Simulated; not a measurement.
## Electronic structure of C8H8Ni (SMILES [CH]12[CH]3[CH]4[CH]5[CH]1[Ni]234516[CH]2[CH]1[CH]26) in real space

```xyz
17

C     0.4560   -0.3888   -1.7423
C     1.2290   -1.1182   -0.8010
C     1.8310   -0.1932    0.0872
C     1.4356    1.1145   -0.3084
C     0.5906    0.9921   -1.4385
Ni   -0.2805   -0.0204    0.2130
C    -2.0661    0.3569    0.7335
C    -1.6548   -0.9331    1.1515
C    -1.2058    0.2151    1.8517
H    -0.1224   -0.8082   -2.5513
H     1.3320   -2.1921   -0.7624
H     2.4782   -0.4374    0.9157
H     1.7292    2.0376    0.1677
H     0.1227    1.8064   -1.9707
H    -2.8991    0.9170    0.3468
H    -1.9848   -1.9494    1.2752
H    -0.9910    0.6013    2.8325
```

Geometry: PBE0-D4/def2-TZVP.

Theory: RKS PBE0-D4/def2-TZVPP.

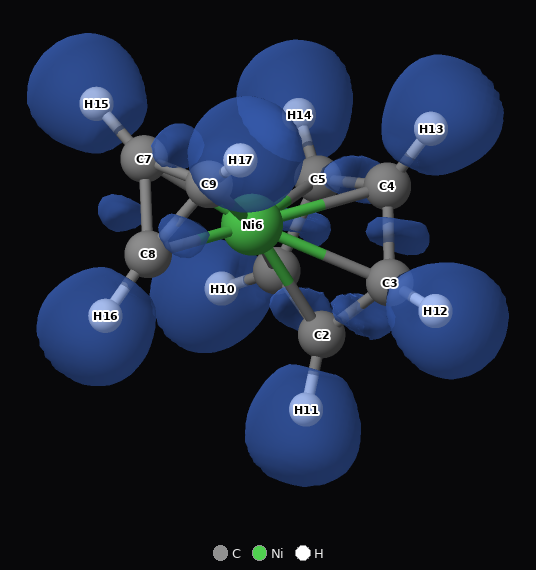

Figure 1. Isosurface of the electron localisation function at 0.85 (blue), seen at an oblique angle. Only the valence region is drawn (cores and ρ < 0.01 e/Å³ removed).

**Identify the bonds, lone pairs and shells in this picture.**

The ELF exceeds this value in eight regions between bonded C–C atoms (shared pairs) and eight regions around hydrogen nuclei. Along the contacts the grid gives the following. C–C (1.42 Å): the ELF peaks at about 0.95 between the atoms, as expected for a covalent bond. C–Ni (1.90 Å): the ELF peaks at about 0.65 in the valence shell of C, 0.6 Å from its nucleus, and is about 0.30 at the midpoint.

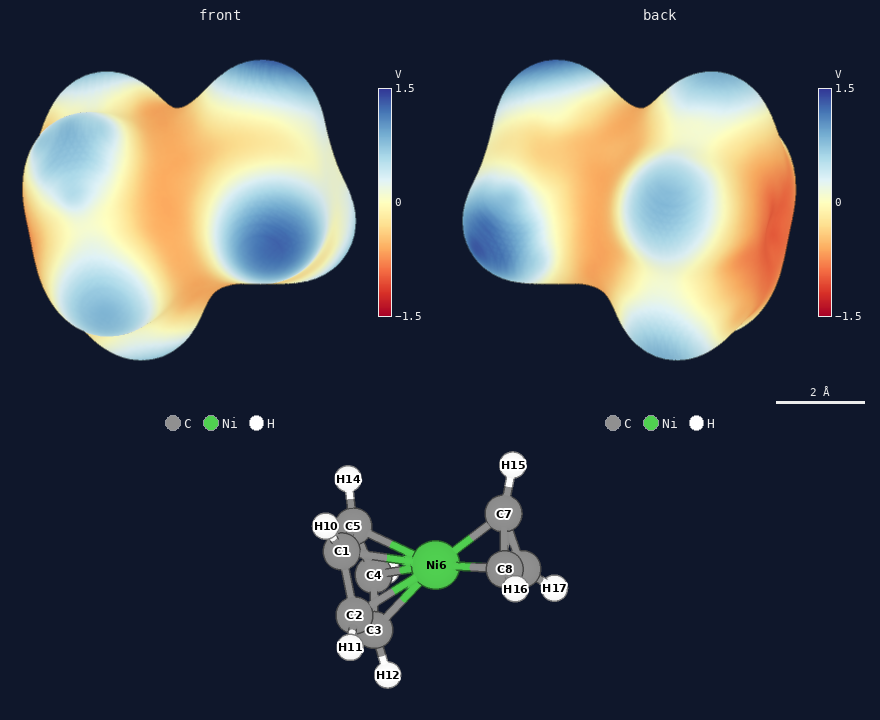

Figure 2. The electrostatic potential painted on the density surface at 0.002 e/bohr³, seen from the front and from behind; the colour scale runs from red (negative) to blue (positive). The bare structure is drawn below in the same view.

**Where is the surface potential most negative and most positive?**

The most negative region (about −0.9 V) lies over the C atoms, the most positive (about +1.3 V) over H15, H16 and H17.

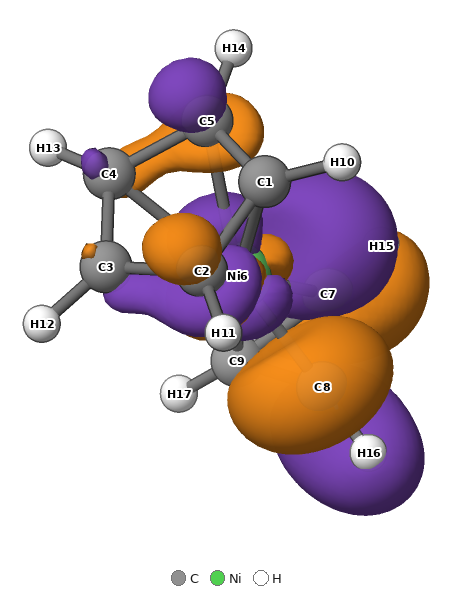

Figure 3. The LUMO at ±0.1 Å⁻³ᐟ² (orange and purple are the two phases), seen at an oblique angle.

**Describe this orbital and give its energy.**

Its weight (Hirshfeld) is mainly on Ni6 (about 30 %), C7 (about 20 %) and C8 (about 20 %). Its energy is −0.26 eV.

Cost: the PBE0-D4/def2-TZVPP single point behind this (17 atoms in its input) took 5.5 s of wall time on one NVIDIA H100 GPU, with 4 threads of AMD EPYC 7R13. Command: `dft run in.yaml --threads 4 --pin off --events-out ev --progress --plain --max-ram 66560MiB --backend cuda --devices 0, --max-vram 37GiB`. The host and GPU were shared, so the time is rough. The program was a development build.
